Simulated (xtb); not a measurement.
# GFN0-xTB run of C4H11NO (SMILES CCOC(C)N)

Aim: the electronic atomisation energy of C4H11NO at GFN0-xTB, from 5 runs. 

The calculation is run with xtb 6.7.1.

7 further runs of the same task are left out: 7 set aside as unsound or not needed.

### Step 1. Starting point

C4H11NO has 17 atoms, charge 0, and is taken as a singlet. As SMILES, `CCOC(C)N`. Geometry: relaxed at GFN2-xTB. This is one conformer, not always the lowest.

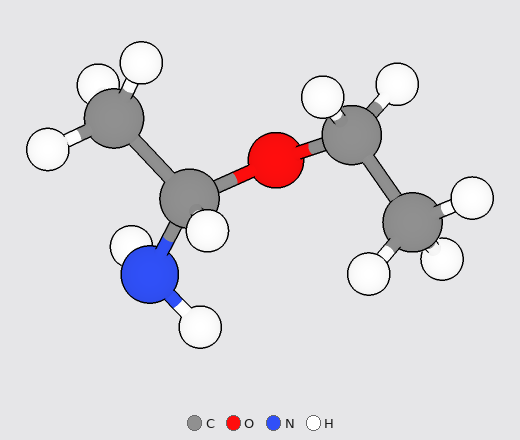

Viewed from a chosen angle; carbon grey, oxygen red, nitrogen blue, hydrogen white.

### Step 2. Energy and forces at GFN0-xTB

mol.xyz

```xyz
17

C      0.686390    -2.208710    -0.192370
C     -0.175340    -1.179400    -0.923010
O     -0.799790    -0.264060    -0.052490
C      0.004530     0.828940     0.406110
C     -0.243800     2.067020    -0.453510
N     -0.297720     1.127220     1.777720
H      0.082710    -2.744080     0.536550
H      1.093830    -2.918900    -0.906830
H      1.511270    -1.726460     0.328180
H     -0.996890    -1.685860    -1.437460
H      0.427350    -0.646830    -1.671450
H      1.067160     0.549310     0.352240
H      0.335400     2.898050    -0.063390
H      0.044240     1.876770    -1.483900
H     -1.300530     2.320770    -0.426600
H     -1.270600     1.404690     1.857120
H     -0.168210     0.301530     2.353080
```

Started as:

```
xtb mol.xyz --grad --gfn 0 -c 0 | tee out.txt
```

Output:

```text
* xtb version 6.7.1
[...]
          :  # basis functions                  46          :
[...]
          :  # electrons                        38          :
[...]
 Zeroth order Hamiltonian       ...        0 min,  0.000 sec (  9.059%)
[...]
         ::                     SUMMARY                     ::
         :::::::::::::::::::::::::::::::::::::::::::::::::::::
         :: total energy             -20.785144923011 Eh    ::
         :: gradient norm              0.029356091837 Eh/a0 ::
         :: HOMO-LUMO gap              6.263960248367 eV    ::
         ::.................................................::
         :: H0 energy                -20.900984486553 Eh    ::
         :: repulsion energy           0.259776782455 Eh    ::
         :: electrostat energy        -0.101241290829 Eh    ::
         :: -> Gsolv                   0.000000000000 Eh    ::
         ::    -> Gsasa                0.000000000000 Eh    ::
         ::    -> Gshift               0.000000000000 Eh    ::
         :: dispersion energy         -0.004647773925 Eh    ::
         :: short-range corr.         -0.038048154159 Eh    ::
         :: add. restraining           0.000000000000 Eh    ::
         :: total charge              -0.000000000000 e     ::
         :::::::::::::::::::::::::::::::::::::::::::::::::::::
[...]
        19        2.0000           -0.4066348             -11.0651 (HOMO)
        20                         -0.1764385              -4.8011 (LUMO)
[...]
          | TOTAL ENERGY              -20.785144923011 Eh   |
          | GRADIENT NORM               0.029356091837 Eh/α |
          | HOMO-LUMO GAP               6.263960248367 eV   |
           -------------------------------------------------
[...]
```

Standard error:

```text
normal termination of xtb
```

Run time: 0.038 s. Hardware: 1 thread of Intel Xeon Platinum 8488C (Sapphire Rapids), shared host.

### Step 3. The C atom: a single-point energy at GFN0-xTB

input.xyz

```xyz
1
start
C      0.000000     0.000000     0.000000
```

Started as:

```
xtb input.xyz -u 2 --sp --gfn 0 --json -P 1 | tee input.out
```

Output:

```text
* xtb version 6.7.1
[...]
          :  # basis functions                   4          :
[...]
          :  # electrons                         4          :
[...]
 Zeroth order Hamiltonian       ...        0 min,  0.000 sec ( 19.734%)
[...]
         ::                     SUMMARY                     ::
         :::::::::::::::::::::::::::::::::::::::::::::::::::::
         :: total energy              -1.879860475670 Eh    ::
         :: gradient norm              0.000000000000 Eh/a0 ::
         :: HOMO-LUMO gap              0.000000000000 eV    ::
         ::.................................................::
         :: H0 energy                 -1.879860475670 Eh    ::
         :: repulsion energy           0.000000000000 Eh    ::
         :: electrostat energy         0.000000000000 Eh    ::
         :: -> Gsolv                   0.000000000000 Eh    ::
         ::    -> Gsasa                0.000000000000 Eh    ::
         ::    -> Gshift               0.000000000000 Eh    ::
         :: dispersion energy          0.000000000000 Eh    ::
         :: short-range corr.          0.000000000000 Eh    ::
         :: add. restraining           0.000000000000 Eh    ::
         :: total charge               0.000000000000 e     ::
         :::::::::::::::::::::::::::::::::::::::::::::::::::::
[...]
         3        0.6667           -0.3600528              -9.7975 (HOMO)
         4        0.6667           -0.3600528              -9.7975 (LUMO)
[...]
          | TOTAL ENERGY               -1.879860475670 Eh   |
          | GRADIENT NORM               0.000000000000 Eh/α |
          | HOMO-LUMO GAP               0.000000000000 eV   |
           -------------------------------------------------
[...]
```

Standard error:

```text
normal termination of xtb
```

Wall time 0.034 s (1 thread of Intel Xeon Platinum 8488C (Sapphire Rapids), shared host).

### Step 4. The H atom: the energy at GFN0-xTB

struc.tmol

```
$coord
      0.000000000000      0.000000000000      0.000000000000  h
$end
```

Run the same way, it converges to -0.43814 Eh (log not shown).

### Step 5. The N atom: a single-point energy at GFN0-xTB

coord

```
$coord
      0.000000000000      0.000000000000      0.000000000000  n
$end
```

Run the same way, it converges to -2.65700 Eh (log not shown).

### Step 6. The O atom: the energy at GFN0-xTB

in.coord

```
$coord angs
     0.0000000     0.0000000     0.0000000  O
$end
```

Started as:

```
xtb in.coord --gfn0 --chrg 0 --uhf 2 > in.out
```

Output:

```text
* xtb version 6.7.1
[...]
          :  # basis functions                   4          :
[...]
          :  # electrons                         6          :
[...]
 Zeroth order Hamiltonian       ...        0 min,  0.000 sec ( 14.349%)
[...]
         ::                     SUMMARY                     ::
         :::::::::::::::::::::::::::::::::::::::::::::::::::::
         :: total energy              -3.060335726782 Eh    ::
         :: gradient norm              0.000000000000 Eh/a0 ::
         :: HOMO-LUMO gap              0.000000000000 eV    ::
         ::.................................................::
         :: H0 energy                 -3.060335726782 Eh    ::
         :: repulsion energy           0.000000000000 Eh    ::
         :: electrostat energy         0.000000000000 Eh    ::
         :: -> Gsolv                   0.000000000000 Eh    ::
         ::    -> Gsasa                0.000000000000 Eh    ::
         ::    -> Gshift               0.000000000000 Eh    ::
         :: dispersion energy          0.000000000000 Eh    ::
         :: short-range corr.          0.000000000000 Eh    ::
         :: add. restraining           0.000000000000 Eh    ::
         :: total charge               0.000000000000 e     ::
         :::::::::::::::::::::::::::::::::::::::::::::::::::::
[...]
         4        1.3333           -0.4351133             -11.8400 (HOMO)
      -------------------------------------------------------------
[...]
          | TOTAL ENERGY               -3.060335726782 Eh   |
          | GRADIENT NORM               0.000000000000 Eh/α |
          | HOMO-LUMO GAP              11.840036300000 eV   |
           -------------------------------------------------
[...]
```

Standard error:

```text
normal termination of xtb
```

It took 0.034 s on 1 thread of Intel Xeon Platinum 8488C (Sapphire Rapids), shared host.

### Step 7. Outcome

At GFN0-xTB:

| quantity | value |
| --- | --- |
| molecule: total energy | -20.78514 Eh |
| molecule: dipole moment | 1.26 D |
| molecule: HOMO energy | -11.07 eV |
| molecule: LUMO energy | -4.80 eV |
| molecule: HOMO–LUMO gap | 6.26 eV |
| molecule: dispersion energy | -12.20 kJ/mol |
| molecule: largest force on an atom | 0.859 eV/Å |
| molecule: mean polarisability (D4 model) | 67.7 bohr³ |
| C atom: total energy | -1.87986 Eh |
| C atom: dipole moment | 0.00 D |
| C atom: HOMO energy (partly filled) | -9.80 eV |
| C atom: LUMO energy | -9.80 eV |
| C atom: mean polarisability (D4 model) | 12.3 bohr³ |
| H atom: total energy | -0.43814 Eh |
| H atom: dipole moment | 0.00 D |
| H atom: HOMO energy (partly filled) | -11.92 eV |
| H atom: mean polarisability (D4 model) | 5.0 bohr³ |
| N atom: total energy | -2.65700 Eh |
| N atom: dipole moment | 0.00 D |
| N atom: HOMO energy (partly filled) | -11.54 eV |
| N atom: mean polarisability (D4 model) | 7.5 bohr³ |
| O atom: total energy | -3.06034 Eh |
| O atom: dipole moment | 0.00 D |
| O atom: HOMO energy (partly filled) | -11.84 eV |
| O atom: mean polarisability (D4 model) | 5.2 bohr³ |
| electronic atomisation energy | 74.255 eV |

What this shows: The method runs without spin polarisation, so open shells lack the exchange term that lowers high spin: such energies come out too high. The largest force (molecule) is 0.86 eV/Å: the shape isn't a stationary point for this species at this level. Taking the molecule apart into free atoms costs 74.26 eV (7165 kJ/mol), before zero-point energy and without spin-orbit coupling. Tight-binding and semi-empirical models aren't fitted to free atoms, so this value can be far from the true one.
